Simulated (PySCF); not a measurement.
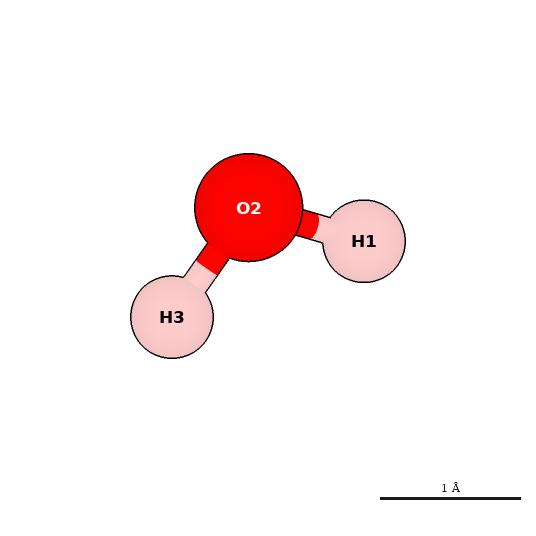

Computed geometry: PBE0-D4/def2-TZVP optimisation. No frequency run is at hand to confirm it as a minimum.

Estimate the angles H1–O2–H3.

```
   angle  degrees
H1–O2–H3    105.0
```

Time and hardware: a run of the PBE0-D4/def2-TZVP relaxation behind this (3 atoms in its input) took 1.9 s (wall time) on 4 threads of Arm Neoverse V2. The host was shared with other jobs.
